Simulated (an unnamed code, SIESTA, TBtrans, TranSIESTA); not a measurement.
# Transport through two Pt(100) faces with their outer planes 3.3 Å apart

Aim: how much does the transmission of two Pt(100) faces with their outer planes 3.3 Å apart hang on the level of theory, and what does each level cost? The current runs along the third cell vector; the first and last atoms are layers of the leads.

Main program and level: SIESTA 5.4.2, TranSIESTA 5.4.2, TBtrans 5.4.2 and the unnamed code; PBE, numerical atomic orbitals (DZP), PseudoDojo norm-conserving files converted to PSML; other levels are named step by step, in the first sound run; inputs show where later runs differ.

### 1. Starting point

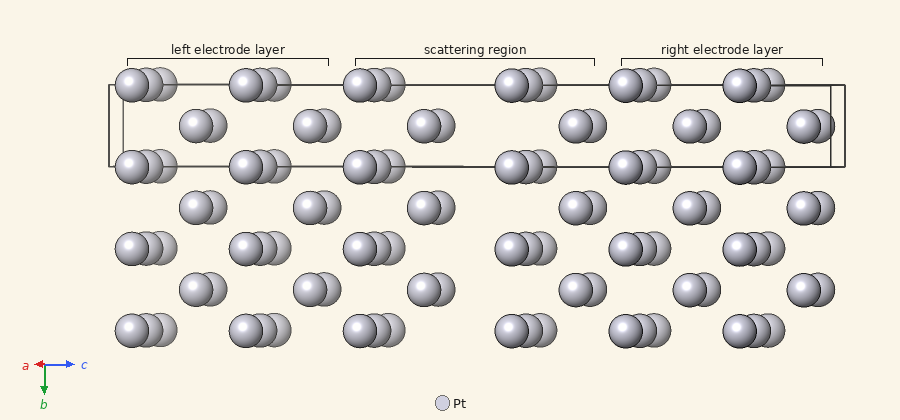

The cell as given, from the side, with the c axis across the page (platinum light grey). 2×3×1 cells are drawn. Some periodic images of atoms are drawn too.

The cell holds 12 atoms: 12 Pt. Cell: a = 2.807 Å, b = 2.807 Å, c = 25.135 Å, α = 90.0°, β = 90.0°, γ = 90.0°. Regions: left electrode layer, 4 atoms (4 Pt); scattering region, 4 atoms (4 Pt); right electrode layer, 4 atoms (4 Pt). The structure's axis is c.

As a file:

```cif
data_structure
_symmetry_space_group_name_H-M 'P 1'
_symmetry_Int_Tables_number 1
_cell_length_a 2.8072
_cell_length_b 2.8072
_cell_length_c 25.1350
_cell_angle_alpha 90.000
_cell_angle_beta 90.000
_cell_angle_gamma 90.000
_cell_volume 198.08
loop_
_atom_site_label
_atom_site_type_symbol
_atom_site_fract_x
_atom_site_fract_y
_atom_site_fract_z
_atom_site_occupancy
Pt1 Pt 0.00000 0.00000 0.03949 1
Pt2 Pt 0.50000 0.50000 0.11846 1
Pt3 Pt 0.00000 0.00000 0.19743 1
Pt4 Pt 0.50000 0.50000 0.27641 1
Pt5 Pt 0.00000 0.00000 0.35538 1
Pt6 Pt 0.50000 0.50000 0.43435 1
Pt7 Pt 0.00000 0.00000 0.56565 1
Pt8 Pt 0.50000 0.50000 0.64462 1
Pt9 Pt 0.00000 0.00000 0.72359 1
Pt10 Pt 0.50000 0.50000 0.80257 1
Pt11 Pt 0.00000 0.00000 0.88154 1
Pt12 Pt 0.50000 0.50000 0.96051 1
```

### 2. Bulk run of the lead

The half-infinite leads enter through self-energies, which come from the Hamiltonian of one bulk principal layer. This run also gives the lead's Fermi level, to which the junction is matched.

Contents of ELEC.fdf:

```
SystemLabel ELEC
NumberOfAtoms 4
NumberOfSpecies 1
%block ChemicalSpeciesLabel
  1 78 Pt
%endblock ChemicalSpeciesLabel
LatticeConstant 1.0 Ang
%block LatticeVectors
  2.807214 0.000000 0.000000
  0.000000 2.807214 0.000000
  0.000000 0.000000 7.940000
%endblock LatticeVectors
AtomicCoordinatesFormat Ang
%block AtomicCoordinatesAndAtomicSpecies
  0.000000 0.000000 0.992500 1
  1.403607 1.403607 2.977500 1
  0.000000 0.000000 4.962500 1
  1.403607 1.403607 6.947500 1
%endblock AtomicCoordinatesAndAtomicSpecies
XC.Functional GGA
XC.Authors PBE
PAO.BasisSize DZP
PAO.EnergyShift 0.01 Ry
PAO.SplitNorm 0.15
Mesh.Cutoff 300 Ry
ElectronicTemperature 300 K
Spin non-polarized
MaxSCFIterations 200
SCF.MustConverge true
SCF.DM.Tolerance 0.0001
SCF.H.Tolerance 0.001 eV
SCF.Mixer.Method Pulay
SCF.Mixer.Weight 0.05
SCF.Mixer.History 10
WriteMullikenPop 1
%block kgrid.MonkhorstPack
  10 0 0 0.0
  0 10 0 0.0
  0 0 12 0.0
%endblock kgrid.MonkhorstPack
Diag.ParallelOverK true
TS.HS.Save true
TS.DE.Save true
```

The run is started by

```console
OMP_NUM_THREADS=1 mpirun -n 4 siesta ELEC.fdf > dzp.lead.out
```

What it wrote:

```text
[set-up: chosen lines alone; mixer, timer, moment and ruler lines and repeats of a warning are left out throughout]
                           *  WELCOME TO SIESTA  *
reinit: Reading from file ELEC.fdf
reinit: System Label: ELEC
Semicore shell(s) with  8 electrons included in the valence for Pt
%block PAO.Basis                 # Define Basis set
# WARNING: This information might be incomplete!
Pt                    5                    # Species label, number of l-shells
 n=5   0   1                         # n, l, Nzeta
   2.496
   1.000
 n=6   0   2                         # n, l, Nzeta
   6.393      4.658
   1.000      1.000
 n=5   1   1                         # n, l, Nzeta
   2.949
   1.000
 n=6   1   1                         # n, l, Nzeta
   6.393
   1.000
 n=5   2   2                         # n, l, Nzeta
   4.859      3.270
   1.000      1.000
%endblock PAO.Basis
siesta: System type = bulk
initatomlists: Number of atoms, orbitals, and projectors:      4    76   128
redata: Spin configuration                          = none
redata: Mesh Cutoff                                 =   300.0000 Ry
redata: Max. number of SCF Iter                     =      200
Total number of electrons:    72.000000
siesta: k-grid: Number of k-points = 660
Attempting to read DM from file... Failed...
InitMesh: MESH = 30 x 30 x 90 = 81000
InitMesh: Mesh cutoff (required, used) =   300.000   315.641 Ry
[...]
iscf     Eharris(eV)        E_KS(eV)     FreeEng(eV)     dDmax    Ef(eV) dHmax(eV)
   scf:    1   -14185.444964   -14201.009646   -14201.024335  1.023516  0.443747  9.494283
   scf:    2   -14204.487270   -14202.774156   -14202.789036  0.077497  0.191435  8.511179
   scf:    3   -14213.136028   -14209.918439   -14209.934255  0.586741 -2.035265  0.084728
   scf:    4   -14209.923016   -14209.921900   -14209.937530  0.010977 -1.990845  0.110233
   scf:    5   -14209.922777   -14209.922405   -14209.938097  0.010422 -2.058619  0.013811
   scf:    6   -14209.922431   -14209.922437   -14209.938103  0.002106 -2.047892  0.018491
   scf:    7   -14209.922445   -14209.922442   -14209.938117  0.000867 -2.054437  0.007057
mix: Pulay -- inversion failed, > SVD [rank/size] 3 / 6
   scf:    8   -14209.922436   -14209.922440   -14209.938121  0.000492 -2.056850  0.000624
   scf:    9   -14209.922440   -14209.922440   -14209.938121  0.000022 -2.056708  0.000338
SCF Convergence by DM+H criterion
max |DM_out - DM_in|         :     0.0000220764
max |H_out - H_in|      (eV) :     0.0003380366
SCF cycle converged after 9 iterations
[...]
siesta: E_KS(eV) =           -14209.9224
[...]
Max    0.003347    constrained
[...]
siesta: Final energy (eV):
siesta:  Band Struct. =   -2335.916984
siesta:       Kinetic =    4050.746366
siesta:       Hartree =    2127.652995
siesta:         Edftu =       0.000000
siesta:       Eso     =       0.000000
siesta:    Ext. field =       0.000000
siesta:         Exch. =   -2427.995053
siesta:         Corr. =    -156.971126
siesta:     Bulk bias =       0.000000
siesta:   Exch.-corr. =   -2584.966179
siesta:  Ion-electron =   -8788.997827
siesta:       Ion-ion =   -9014.357795
siesta:       Ekinion =       0.000000
siesta: D3 dispersion =       0.000000
siesta:         Total =  -14209.922440
siesta:         Fermi =      -2.056708
[...]
WARNING: BASIS_ENTHALPY and BASIS_HARRIS_ENTHALPY files are deprecated. They will be removed in future releases.
[...]
Mulliken Atomic Populations:
Atom #   charge [q] valence [e]  Species
     1     0.000000   18.000000  Pt
     2     0.000000   18.000000  Pt
     3    -0.000000   18.000000  Pt
     4    -0.000000   18.000000  Pt
--------------------
 Total    -0.000000
[...]
Job completed
Job completed
```

The job ended after 9.4 s (4 MPI ranks of Arm Neoverse V2, shared host; peak memory 0.71 GiB).

This step gave:

| Quantity | Value |
| --- | --- |
| free energy | -14209.9381 eV |
| Fermi energy | -2.057 eV |
| orbitals | 76 |
| largest coupling past the next principal layer | 0 eV |

SIESTA lists orbital radii in bohr. The longest on the lead's atoms, 6.39 bohr, is 3.38 Å, so two such orbitals overlap up to 6.77 Å; the nearest atoms of layers two apart are 10.12 Å apart. The projectors of the pseudopotentials let the Hamiltonian reach a little farther than the overlap.

The open system couples each principal layer to its neighbours alone. The stored Hamiltonian has no element past the next layer.

### 3. The junction at zero bias, case PBE, DZP

This step: PBE, numerical atomic orbitals (DZP), PseudoDojo norm-conserving files converted to PSML; open system by non-equilibrium Green functions (TranSIESTA 5.4.2).

The scattering region is made self-consistent with the leads attached; the density comes from a contour in the complex plane, and the charge is free to flow in or out.

Contents of DEV.fdf:

```
SystemLabel DEV
NumberOfAtoms 12
NumberOfSpecies 1
%block ChemicalSpeciesLabel
  1 78 Pt
%endblock ChemicalSpeciesLabel
LatticeConstant 1.0 Ang
%block LatticeVectors
  2.807214 0.000000 0.000000
  0.000000 2.807214 0.000000
  0.000000 0.000000 25.135000
%endblock LatticeVectors
AtomicCoordinatesFormat Ang
%block AtomicCoordinatesAndAtomicSpecies
  0.000000 0.000000 0.992500 1
  1.403607 1.403607 2.977500 1
  0.000000 0.000000 4.962500 1
  1.403607 1.403607 6.947500 1
  0.000000 0.000000 8.932500 1
  1.403607 1.403607 10.917500 1
  0.000000 0.000000 14.217500 1
  1.403607 1.403607 16.202500 1
  0.000000 0.000000 18.187500 1
  1.403607 1.403607 20.172500 1
  0.000000 0.000000 22.157500 1
  1.403607 1.403607 24.142500 1
%endblock AtomicCoordinatesAndAtomicSpecies
XC.Functional GGA
XC.Authors PBE
PAO.BasisSize DZP
PAO.EnergyShift 0.01 Ry
PAO.SplitNorm 0.15
Mesh.Cutoff 300 Ry
ElectronicTemperature 300 K
Spin non-polarized
MaxSCFIterations 200
SCF.MustConverge true
SCF.DM.Tolerance 0.002
SCF.H.Tolerance 0.03 eV
TS.SCF.DM.Tolerance 0.0001
TS.SCF.H.Tolerance 2.205e-04 Ry
SCF.Mixer.Method Pulay
SCF.Mixer.Weight 0.05
SCF.Mixer.History 10
WriteMullikenPop 1
%block kgrid.MonkhorstPack
  10 0 0 0.0
  0 10 0 0.0
  0 0 2 0.0
%endblock kgrid.MonkhorstPack
%block TS.Elecs
  Left
  Right
%endblock TS.Elecs
%block TS.Elec.Left
  HS ELEC.TSHS
  DM-init bulk
  chemical-potential Left
  semi-inf-direction -A3
  electrode-position 1
  bulk true
  Eta 0.0001 eV
  Out-of-core true
  tbt.Out-of-core false
%endblock TS.Elec.Left
%block TS.Elec.Right
  HS ELEC.TSHS
  DM-init bulk
  chemical-potential Right
  semi-inf-direction +A3
  electrode-position end -1
  bulk true
  Eta 0.0001 eV
  Out-of-core true
  tbt.Out-of-core false
%endblock TS.Elec.Right
%block TS.ChemPots
  Left
  Right
%endblock TS.ChemPots
%block TS.ChemPot.Left
  mu V/2
  contour.eq
    begin
      C-Left
      T-Left
    end
%endblock TS.ChemPot.Left
%block TS.Contour.C-Left
  part circle
  from -120.0 eV + V/2 to -10 kT + V/2
  points 40
  method g-legendre
%endblock TS.Contour.C-Left
%block TS.Contour.T-Left
  part tail
  from prev to inf
  points 10
  method g-fermi
%endblock TS.Contour.T-Left
%block TS.ChemPot.Right
  mu -V/2
  contour.eq
    begin
      C-Right
      T-Right
    end
%endblock TS.ChemPot.Right
%block TS.Contour.C-Right
  part circle
  from -120.0 eV - V/2 to -10 kT - V/2
  points 40
  method g-legendre
%endblock TS.Contour.C-Right
%block TS.Contour.T-Right
  part tail
  from prev to inf
  points 10
  method g-fermi
%endblock TS.Contour.T-Right
TS.Elecs.Neglect.Principal true
TS.Contours.Eq.Pole 2.5 eV
%block TS.Contours.nEq
  neq
%endblock TS.Contours.nEq
%block TS.Contour.nEq.neq
  part line
  from -|V|/2 - 5 kT to |V|/2 + 5 kT
  delta 0.02 eV
  method mid-rule
%endblock TS.Contour.nEq.neq
Diag.ParallelOverK true
SaveElectrostaticPotential true
DM.UseSaveDM true
SolutionMethod transiesta
TS.Voltage 0 eV
TS.SCF.dQ.Converge false
TS.Contours.nEq.Eta 0.005 eV
```

The run is started by

```console
OMP_NUM_THREADS=1 mpirun -n 4 siesta DEV.fdf > dzp.scf0.out
```

What it wrote:

```text
[set-up: chosen lines alone; mixer, timer, moment and ruler lines and repeats of a warning are left out throughout]
                           *  WELCOME TO SIESTA  *
reinit: Reading from file DEV.fdf
reinit: System Label: DEV
Semicore shell(s) with  8 electrons included in the valence for Pt
# WARNING: This information might be incomplete!
siesta: System type = bulk
initatomlists: Number of atoms, orbitals, and projectors:     12   228   384
redata: Spin configuration                          = none
redata: Mesh Cutoff                                 =   300.0000 Ry
redata: Max. number of SCF Iter                     =      200
Total number of electrons:   216.000000
siesta: k-grid: Number of k-points = 116
Electrode: Left has very few k-points in the semi-infinite direction, at least 20 is recommended.
ts: Voltage                                         =    0.0000 Volts
ts: Electronic temperature                          =  300.000000 K
ts: Solution method                                 =    BTD
ts:           >> Electrodes <<
ts: >> Left
ts:   Semi-infinite direction for electrode         = negative wrt. E3
ts:   Chemical shift                                =    0.000000 eV
ts:   Electronic temperature                        =  300.000000 K
ts:   Bulk H, S in electrode region                 =    T
ts: >> Right
ts:   Semi-infinite direction for electrode         = positive wrt. E3
ts:   Chemical shift                                =    0.000000 eV
ts:   Electronic temperature                        =  300.000000 K
ts:   Bulk H, S in electrode region                 =    T
ts:            >> Residual contour <<
ts:    Number of poles                              =   16
ts:          >> Equilibrium contour <<
 Left principal cell is perfect!
 Right principal cell is perfect!
Attempting to read DM, EDM from TSDE file... Failed...
Attempting to read DM from file... Failed...
transiesta: Initialization run using siesta
InitMesh: MESH = 30 x 30 x 270 = 243000
InitMesh: Mesh cutoff (required, used) =   300.000   315.641 Ry
[...]
iscf     Eharris(eV)        E_KS(eV)     FreeEng(eV)     dDmax    Ef(eV) dHmax(eV)
   scf:    1   -42287.311313   -42512.023483   -42512.086196  1.127735  0.348450120.964226
   scf:    2   -32761.188281   -39640.108872   -39640.130150  1.431402  3.567420803.714772
   scf:    3   -43572.019092   -42339.229889   -42339.267747  0.875010  0.391939244.953958
   scf:    4   -41357.077616   -41904.098559   -41904.122949  0.247598  1.736164383.294773
   scf:    5   -39590.664902   -42020.827744   -42020.855203  0.828033 -1.192371344.609036
   scf:    6   -26006.175000   -35734.113562   -35734.133788  2.916182 -5.403935**********
   scf:    7   -35145.815846   -35442.955238   -35442.982443  0.680179 -6.084375**********
   scf:    8   -40168.932788   -37938.365913   -37938.385484  2.030159 -5.440540983.968504
   scf:    9   -35763.814254   -36878.196187   -36878.221684  0.688790 -5.879224**********
   scf:   10   -42180.783793   -42420.595028   -42420.628242  2.637015 -2.758263 64.648441
   scf:   11   -42405.938511   -42440.646025   -42440.667566  0.108278 -2.274401123.320335
   scf:   12   -42397.842280   -42425.314027   -42425.339013  0.079315 -2.790504 98.177010
[... 94 further cycles ...]
ts-scf:   13   -52442.955888   -52444.129726   -52444.129726  0.039957 -2.749794  1.287376
ts-q:         D        E1        C1        E2        C2         dQ
ts-q:    71.319    71.307     0.685    71.307     0.710  0.206E-01
ts-scf:   14   -52444.176325   -52444.182184   -52444.182184  0.010713 -2.749794  1.617881
ts-q:    71.312    71.307     0.682    71.307     0.702  0.352E-02
ts-scf:   15   -52443.694585   -52443.943186   -52443.943186  0.004069 -2.749794  0.991088
ts-q:    71.308    71.307     0.693    71.307     0.689 -0.292E-02
ts-scf:   16   -52444.014251   -52443.990206   -52443.990206  0.006378 -2.749794  0.230583
ts-q:    71.310    71.307     0.692    71.307     0.692  0.560E-03
ts-scf:   17   -52444.092742   -52444.040959   -52444.040959  0.001485 -2.749794  0.022140
ts-q:    71.308    71.307     0.691    71.307     0.688 -0.493E-02
ts-scf:   18   -52443.868512   -52443.956446   -52443.956446  0.001500 -2.749794  0.248520
ts-q:    71.311    71.307     0.691    71.307     0.693  0.319E-02
ts-scf:   19   -52444.168039   -52444.061225   -52444.061225  0.002383 -2.749794  0.176762
ts-q:    71.309    71.307     0.691    71.307     0.691 -0.157E-02
ts-scf:   20   -52443.912710   -52443.988338   -52443.988338  0.001315 -2.749794  0.068628
ts-q:    71.310    71.307     0.691    71.307     0.691 -0.757E-04
ts-scf:   21   -52444.029204   -52444.008447   -52444.008447  0.000441 -2.749794  0.009871
ts-q:    71.310    71.307     0.691    71.307     0.691 -0.151E-03
ts-scf:   22   -52444.016409   -52444.012446   -52444.012446  0.000158 -2.749794  0.004530
ts-q:    71.310    71.307     0.691    71.307     0.692  0.152E-03
ts-scf:   23   -52444.019603   -52444.015955   -52444.015955  0.000101 -2.749794  0.008601
ts-q:    71.310    71.307     0.691    71.307     0.691  0.440E-04
ts-scf:   24   -52444.011751   -52444.013878   -52444.013878  0.000033 -2.749794  0.002368
SCF Convergence by DM+H criterion
max |DM_out - DM_in|         :     0.0000332430
max |H_out - H_in|      (eV) :     0.0023683066
     Q(TS) - Q(dev)          :     0.0000440255
SCF cycle converged after 24 iterations
[...]
siesta: E_KS(eV) =           -42628.1503
[...]
Max    0.753961    constrained
[...]
Max    0.753961    constrained
[...]
transiesta: Charge distribution, target =    216.00000
Total charge                  [Q]  :    216.00004
Device                        [D]  :     71.30987
Left                          [E1] :    71.30736
Left                 / device [C1] :     0.69138
Right                         [E2] :    71.30736
Right                / device [C2] :     0.69143
Other                         [O]  :      0.69264
Excess charge                [dQ]  :  4.40255E-05
[...]
siesta: Final energy (eV):
siesta:  Band Struct. =   -7132.892810
siesta:       Kinetic =   12150.832462
siesta:       Hartree =    9499.268008
siesta:         Edftu =       0.000000
siesta:       Eso     =       0.000000
siesta:    Ext. field =       0.000000
siesta:         Exch. =   -7281.968443
siesta:         Corr. =    -469.786790
siesta:     Bulk bias =       0.000000
siesta:   Exch.-corr. =   -7751.755233
siesta:  Ion-electron =  -32727.720735
siesta:       Ion-ion =  -23798.774788
siesta:       Ekinion =       0.000000
siesta: D3 dispersion =       0.000000
siesta:         Total =  -42628.150286
ts:         E-dN  =       0.000000
ts:     Band Stru =   -2364.661961
ts:       Kinetic =    4058.423982
ts:      Ion-elec =  -34451.175847
ts:         Total =  -52444.013878
siesta:         Fermi =      -2.749794
siesta: Atomic forces (eV/Ang):
siesta:      1    0.000000    0.000000    0.002654
siesta:      2    0.000000   -0.000000   -0.003072
siesta:      3   -0.000000    0.000000    0.054258
siesta:      4   -0.000000    0.000000    0.241822
siesta:      5    0.000000   -0.000000   -0.038712
siesta:      6   -0.000000    0.000000    0.753961
siesta:      7   -0.000000    0.000000   -0.753860
siesta:      8    0.000000   -0.000000    0.038589
siesta:      9   -0.000000    0.000000   -0.241349
siesta:     10   -0.000000    0.000000   -0.054492
siesta:     11   -0.000000   -0.000000    0.002963
siesta:     12   -0.000000    0.000000   -0.002762
siesta: ----------------------------------------
siesta:    Tot   -0.000000   -0.000000    0.000000
[...]
WARNING: BASIS_ENTHALPY and BASIS_HARRIS_ENTHALPY files are deprecated. They will be removed in future releases.
[...]
Mulliken Atomic Populations:
Atom #   charge [q] valence [e]  Species
     1     0.000000   18.000000  Pt
     2    -0.000000   18.000000  Pt
     3    -0.000209   18.000209  Pt
     4     0.000837   17.999163  Pt
     5    -0.082629   18.082629  Pt
     6     0.081991   17.918009  Pt
     7     0.082006   17.917994  Pt
     8    -0.082644   18.082644  Pt
     9     0.000817   17.999183  Pt
    10    -0.000214   18.000214  Pt
    11    -0.000000   18.000000  Pt
    12    -0.000000   18.000000  Pt
--------------------
 Total    -0.000044
[...]
Job completed
Job completed
```

Elapsed: 4.1 min, on 4 MPI ranks; peak memory 0.85 GiB.

Numbers from this step:

- orbitals: 228
- excess charge of the open region: 4.40e-5 e

The potential energy less E_F, planar mean oscillates, so the rows of the table below give means over windows of 2.05 Å about each position, cut where the curve ends. Its maxima inside the range that stand out by 2 % of the span (Å: eV): 2.0: -2.36, 4.0: -2.37, 6.0: -2.33, 7.9: -2.36, 10.0: -2.22, 12.6: 4.96, 15.2: -2.22, 17.2: -2.36, 19.2: -2.33, 21.1: -2.37, 23.2: -2.36. Its minima: 1.0: -32.1, 3.0: -32.2, 4.9: -32.1, 7.0: -32.1, 8.9: -32.2, 10.9: -31.9, 14.2: -31.9, 16.2: -32.2, 18.2: -32.1, 20.2: -32.1, 22.2: -32.2, 24.1: -32.1.

Electrostatic, planar mean. Potential energy less E_F, planar mean against z; means over each step:

```csv
z (Å),"potential energy less E_F, planar mean (eV)"
1.02,-15.2
3.07,-15.2
5.12,-15.2
7.17,-15.2
9.22,-15.2
11.28,-13.1
13.32,-6.97
15.37,-15.9
17.42,-15.9
19.47,-15.8
21.52,-15.7
23.57,-15.6
```

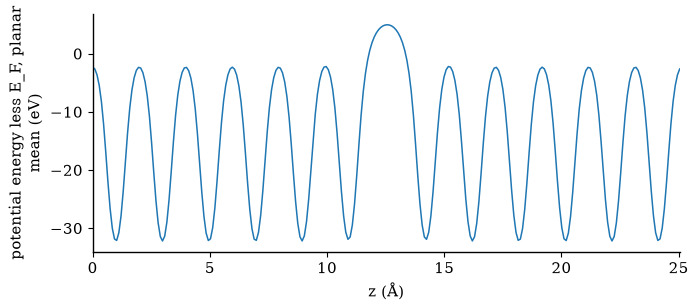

Potential energy less E_F, planar mean, plotted against z.

The open region is not held to a fixed charge; it ends 4.4e-5 electron over neutrality, which is small.

(Continued in part 2 of 5.)

[Logs are printed without paths, hosts, clocks, repeated set-up lines and the standing remarks that a program may print on its own settings, such as how far it seeks lower states.]

[Hosts, paths, dates, database ids (printed as entryN), source tags and the programs' standing remarks are cut or masked in the printed files.]

[The hand estimate by Mott's formula is printed only where it lies within 25 % of the full integral.]
